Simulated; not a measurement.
# Geometry relaxation of C₂H₄FGa

C₂H₄FGa, computed with PBE/def2-SVP, RKS.

The geometry comes from this level: PBE0-D4/def2-TZVP. Figures and captions count atoms from 1; the log counts them from 0 in places.

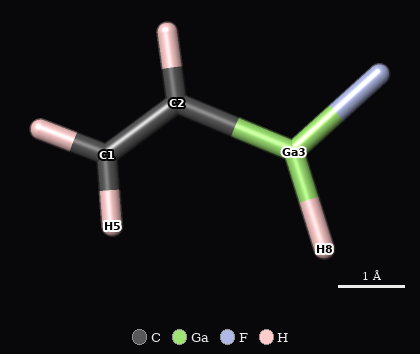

Fig. 1: The input geometry (stick view, seen on its broad side; atoms are numbered from 1 in the order of the input). Sticks mark near contacts.

### The input
```yaml
crystal:
  periodic: [false, false, false]
  atoms:
    - {symbol: C, position_ang: [-0.837100, 1.175400, 0.060900]}
    - {symbol: C, position_ang: [0.342600, 0.569500, -0.065000]}
    - {symbol: Ga, position_ang: [0.481700, -1.360200, -0.007600]}
    - {symbol: F, position_ang: [2.110500, -2.006100, -0.199600]}
    - {symbol: H, position_ang: [-1.762100, 0.620500, 0.200100]}
    - {symbol: H, position_ang: [-0.941100, 2.257800, 0.031600]}
    - {symbol: H, position_ang: [1.232300, 1.179600, -0.202300]}
    - {symbol: H, position_ang: [-0.626900, -2.436700, 0.182000]}
basis:
  gaussian:
    orbitals: def2-SVP
relax:
  f_tol: 0.002
output: {orbitals: {seedname: orbitals}}
hamiltonian:
  xc: pbe
```

Machine: 1 thread of Arm Neoverse V1, 24 GiB of memory available, shared host.

Run as:
```bash
dft run input.yaml --threads 1 --pin off --max-ram 3480MiB --events-out events.jsonl --progress --plain --runs-dir runs
```

### The program's output
```
The last accepted step is kept in runs//last_step.txt (removed where the run ends without a failure and the disk answers)
Functional definition: PBE
  name "PBE"
  parameter kappa = 0.804
  parameter beta = 0.06672455060314922
  exchange = pbe_x(kappa = kappa, mu = beta*pi^2/3)
  correlation = pbe_c(beta = beta)
1051 factors; their error is unknown
mean field evaluation 1: about -57200.4580 eV, gradient 6.8e1 eV
mean field evaluation 2: about -57165.6994 eV, gradient 1.4e2 eV
mean field evaluation 4: about -57209.9222 eV, gradient 1.5e1 eV
mean field evaluation 8: about -57210.3767 eV, gradient 2.5e-1 eV
mean field evaluation 16: about -57210.3171 eV, gradient 1.1e-3 eV
mean field -57210.31705224 eV, -2102.4403731242 hartree, gradient 4.5e-5 eV, S^2 0.000000; 0 other end points of the search recorded, 0 dependent functions left out
the calculation of the forces begins
reference -57210.31708983 eV, -2102.4403745056 hartree; 28, 28 occupied and 66, 66 virtual orbitals, 1051 factors
relax step   1: F+E_penalty+E_count = -57210.31705224 eV  Δ(F+E_penalty+E_count) = +0.000e0 eV  max|allowed force component| = 6.212e-1 eV/Å  Δτ_max = 0.0000 Å  (28 SCF iters, accepted)
these checks for a lower state are left out or cut short: starts, cluster_reference, orbital_swaps, neighbouring_geometries, increment
1051 factors; their error is unknown
mean field -57210.34818900 eV, -2102.4415173790 hartree, gradient 1.2e-5 eV, S^2 0.000000; 0 other end points of the search recorded, 0 dependent functions left out
the calculation of the forces begins
reference -57210.34822677 eV, -2102.4415187669 hartree; 28, 28 occupied and 66, 66 virtual orbitals, 1051 factors
relax step   2: F+E_penalty+E_count = -57210.34818900 eV  Δ(F+E_penalty+E_count) = -3.114e-2 eV  max|allowed force component| = 1.729e-1 eV/Å  Δτ_max = 0.0244 Å  (32 SCF iters, accepted)
these checks for a lower state are left out or cut short: starts, cluster_reference, orbital_swaps, neighbouring_geometries, increment
1051 factors; their error is unknown
mean field evaluation 32: about -57210.3506 eV, gradient 1.3e-5 eV
mean field -57210.35061687 eV, -2102.4416066014 hartree, gradient 1.3e-5 eV, S^2 0.000000; 0 other end points of the search recorded, 0 dependent functions left out
the calculation of the forces begins
reference -57210.35065468 eV, -2102.4416079910 hartree; 28, 28 occupied and 66, 66 virtual orbitals, 1051 factors
relax step   3: F+E_penalty+E_count = -57210.35061687 eV  Δ(F+E_penalty+E_count) = -2.428e-3 eV  max|allowed force component| = 3.638e-2 eV/Å  Δτ_max = 0.0085 Å  (32 SCF iters, accepted)
these checks for a lower state are left out or cut short: starts, cluster_reference, orbital_swaps, neighbouring_geometries, increment
1051 factors; their error is unknown
mean field -57210.35062015 eV, -2102.4416067221 hartree, gradient 7.7e-5 eV, S^2 0.000000; 0 other end points of the search recorded, 0 dependent functions left out
the calculation of the forces begins
reference -57210.35065796 eV, -2102.4416081116 hartree; 28, 28 occupied and 66, 66 virtual orbitals, 1051 factors
relax step   4: F+E_penalty+E_count = -57210.35062015 eV  Δ(F+E_penalty+E_count) = -3.282e-6 eV  max|allowed force component| = 3.683e-2 eV/Å  Δτ_max = 0.0008 Å  (19 SCF iters, accepted)
these checks for a lower state are left out or cut short: starts, cluster_reference, orbital_swaps, neighbouring_geometries, increment
1051 factors; their error is unknown
mean field -57210.35036586 eV, -2102.4415973772 hartree, gradient 1.3e-5 eV, S^2 0.000000; 0 other end points of the search recorded, 0 dependent functions left out
the calculation of the forces begins
reference -57210.35040368 eV, -2102.4415987669 hartree; 28, 28 occupied and 66, 66 virtual orbitals, 1051 factors
relax step   5: F+E_penalty+E_count = -57210.35036586 eV  Δ(F+E_penalty+E_count) = +2.543e-4 eV  max|allowed force component| = 3.137e-2 eV/Å  Δτ_max = 0.0119 Å  (31 SCF iters, rejected (line search))
these checks for a lower state are left out or cut short: starts, cluster_reference, orbital_swaps, neighbouring_geometries, increment
1051 factors; their error is unknown
mean field -57210.35067778 eV, -2102.4416088398 hartree, gradient 1.8e-5 eV, S^2 0.000000; 0 other end points of the search recorded, 0 dependent functions left out
the calculation of the forces begins
reference -57210.35071559 eV, -2102.4416102294 hartree; 28, 28 occupied and 66, 66 virtual orbitals, 1051 factors
relax step   6: F+E_penalty+E_count = -57210.35067778 eV  Δ(F+E_penalty+E_count) = -5.763e-5 eV  max|allowed force component| = 5.905e-4 eV/Å  Δτ_max = 0.0034 Å  (22 SCF iters, accepted)
1051 factors; their error is unknown
mean field evaluation 64: about -57210.3507 eV, gradient 3.9e-2 eV
```

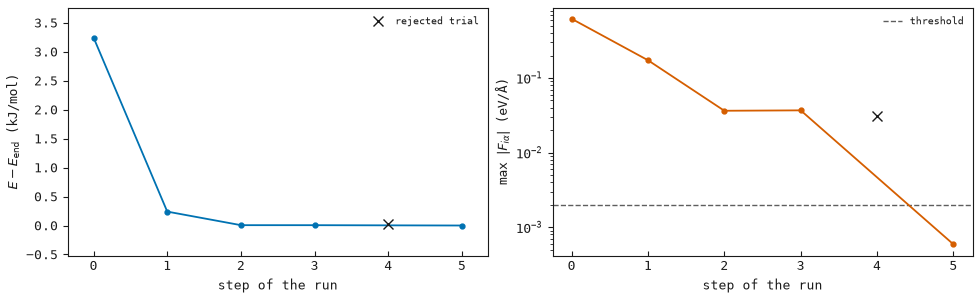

Fig. 2: Progress of the relaxation, step by step (the first geometry is step 0 here and step 1 in the log).

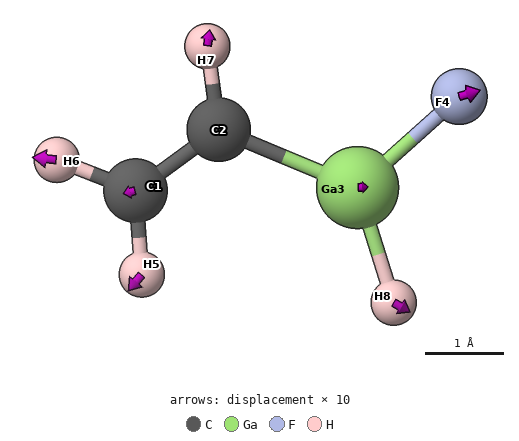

Fig. 3: The starting structure with the displacements as pink arrows, magnified 10 times (ball-and-stick view, seen at a tilt). The two geometries are laid on each other by the best rigid fit. After 5 geometry steps the energy has fallen by 3.24 kJ/mol. The largest force component goes from 0.62 to 0.00059 eV/Å. The line search rejected the trial step at point 4 (counted from 0) and went back. The atom that moves furthest after the best rigid fit is H6 (0.033 Å). By element the largest moves are H 0.033 Å, F 0.030 Å, C 0.017 Å, Ga 0.015 Å. Distances before and after: C1–C2 1.332 → 1.350 Å, C1–H5 1.088 → 1.105 Å, Ga3–F4 1.763 → 1.779 Å, Ga3–H8 1.557 → 1.572 Å. (Atoms are counted from 1 in the order of the input.)

```
mean field -57210.35067778 eV, -2102.4416088398 hartree, gradient 1.7e-5 eV, S^2 0.000000; 1 other end points of the search recorded, 0 dependent functions left out
the calculation of the forces begins
reference -57210.35071559 eV, -2102.4416102294 hartree; 28, 28 occupied and 66, 66 virtual orbitals, 1051 factors
Total energy: -57210.35071559 eV, -2102.4416102294 hartree
Atom 0 at    -0.848470     1.188596     0.062539 Å, force     0.000506     0.000141     0.000198 eV/Å
Atom 1 at     0.345631     0.571648    -0.067002 Å, force    -0.000004     0.000137     0.000113 eV/Å
Atom 2 at     0.488829    -1.372948    -0.008787 Å, force     0.000577    -0.000166     0.000026 eV/Å
Atom 3 at     2.131880    -2.027479    -0.197495 Å, force    -0.000511     0.000572     0.000162 eV/Å
Atom 4 at    -1.789509     0.627084     0.205865 Å, force    -0.000442     0.000292     0.000208 eV/Å
Atom 5 at    -0.952499     2.288927     0.032660 Å, force     0.000150    -0.000223    -0.000275 eV/Å
Atom 6 at     1.252933     1.186461    -0.208110 Å, force    -0.000182    -0.000162    -0.000174 eV/Å
Atom 7 at    -0.628897    -2.462489     0.180430 Å, force    -0.000093    -0.000591    -0.000258 eV/Å
Dipole moment:    -0.422648     0.354581     0.041107 e Å
```

### Trajectory as extended XYZ (Å, eV, eV/Å), 6 frames, from step=1 to step=6
```
8
Properties=species:S:1:pos:R:3:forces:R:3 step=1 energy=-57210.31705
C    -0.8371    1.1754    0.0609   -0.4071   0.1957   0.0450
C     0.3426    0.5695   -0.0650    0.4436  -0.5578  -0.0348
Ga    0.4817   -1.3602   -0.0076   -0.1734   0.0566   0.0204
F     2.1105   -2.0061   -0.1996    0.3883  -0.1706  -0.0443
H    -1.7621    0.6205    0.2001   -0.5356  -0.2979   0.0805
H    -0.9411    2.2578    0.0316   -0.0751   0.6212  -0.0157
H     1.2323    1.1796   -0.2023    0.5189   0.3082  -0.0780
H    -0.6269   -2.4367    0.1820   -0.1596  -0.1554   0.0270
8
Properties=species:S:1:pos:R:3:forces:R:3 step=2 energy=-57210.34819
C    -0.8463    1.1847    0.0622   -0.0303   0.0130   0.0027
C     0.3457    0.5706   -0.0661    0.0368  -0.0913  -0.0008
Ga    0.4902   -1.3687   -0.0095   -0.1358   0.0118   0.0219
F     2.1248   -2.0241   -0.1986    0.1729  -0.0677  -0.0208
H    -1.7832    0.6252    0.2045   -0.1324  -0.0817   0.0190
H    -0.9509    2.2801    0.0317   -0.0149   0.1606  -0.0025
H     1.2479    1.1846   -0.2055    0.1360   0.0891  -0.0232
H    -0.6283   -2.4527    0.1814   -0.0323  -0.0338   0.0038
8
Properties=species:S:1:pos:R:3:forces:R:3 step=3 energy=-57210.35062
C    -0.8484    1.1877    0.0621    0.0012   0.0006   0.0034
C     0.3464    0.5717   -0.0661    0.0001   0.0075  -0.0061
Ga    0.4904   -1.3725   -0.0070   -0.0364   0.0028  -0.0059
F     2.1309   -2.0286   -0.1996    0.0291  -0.0107  -0.0006
H    -1.7895    0.6256    0.2028    0.0003  -0.0007   0.0061
H    -0.9527    2.2880    0.0343   -0.0016   0.0003  -0.0069
H     1.2527    1.1878   -0.2082    0.0020  -0.0017   0.0079
H    -0.6300   -2.4600    0.1819    0.0053   0.0018   0.0021
8
Properties=species:S:1:pos:R:3:forces:R:3 step=4 energy=-57210.35062
C    -0.8485    1.1880    0.0621    0.0040  -0.0002   0.0031
C     0.3462    0.5719   -0.0661    0.0010   0.0009  -0.0060
Ga    0.4903   -1.3724   -0.0071   -0.0368   0.0032  -0.0057
F     2.1309   -2.0283   -0.1996    0.0285  -0.0101  -0.0006
H    -1.7894    0.6257    0.2028   -0.0012   0.0001   0.0061
H    -0.9528    2.2883    0.0343   -0.0021   0.0013  -0.0068
H     1.2530    1.1871   -0.2082    0.0015   0.0030   0.0077
H    -0.6298   -2.4603    0.1818    0.0051   0.0018   0.0020
8
Properties=species:S:1:pos:R:3:forces:R:3 step=5 energy=-57210.35037 accepted=F
C    -0.8484    1.1885    0.0631   -0.0005  -0.0005  -0.0061
C     0.3457    0.5717   -0.0695    0.0011   0.0059   0.0208
Ga    0.4883   -1.3733   -0.0144    0.0084   0.0021   0.0314
F     2.1328   -2.0279   -0.1929   -0.0085   0.0025  -0.0070
H    -1.7885    0.6268    0.2146    0.0053   0.0048  -0.0219
H    -0.9535    2.2888    0.0273    0.0030  -0.0085   0.0203
H     1.2535    1.1874   -0.2058   -0.0110  -0.0077  -0.0271
H    -0.6299   -2.4622    0.1778    0.0021   0.0015  -0.0104
8
Properties=species:S:1:pos:R:3:forces:R:3 step=6 energy=-57210.35068
C    -0.8485    1.1886    0.0625    0.0005   0.0001   0.0002
C     0.3456    0.5716   -0.0670    0.0000   0.0001   0.0001
Ga    0.4888   -1.3729   -0.0088    0.0006  -0.0002   0.0000
F     2.1319   -2.0275   -0.1975   -0.0005   0.0006   0.0002
H    -1.7895    0.6271    0.2059   -0.0004   0.0003   0.0002
H    -0.9525    2.2889    0.0327    0.0001  -0.0002  -0.0003
H     1.2529    1.1865   -0.2081   -0.0002  -0.0002  -0.0002
H    -0.6289   -2.4625    0.1804   -0.0001  -0.0006  -0.0003
```

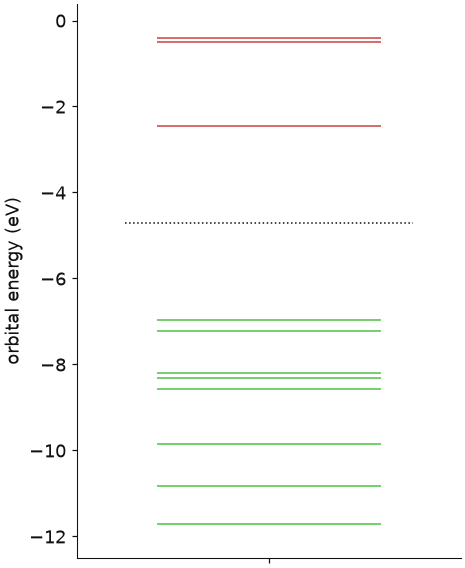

Fig. 4: Orbital energies near the frontier; the dotted line parts filled from empty levels, and levels within 0.02 eV of each other stand side by side. Highest filled −6.97 eV, lowest empty −2.46 eV, 4.51 eV apart.

### Key numbers

```tsv
quantity	value
outcome	converged
total energy	−2102.441610 hartree
basis functions	94
largest force	0.001 eV/Å
SCF solution under orbital rotations	stable
HOMO	−6.97 eV
LUMO	−2.46 eV
dipole moment	2.66 D
wall time	20 s
peak memory	0.13 GiB
```
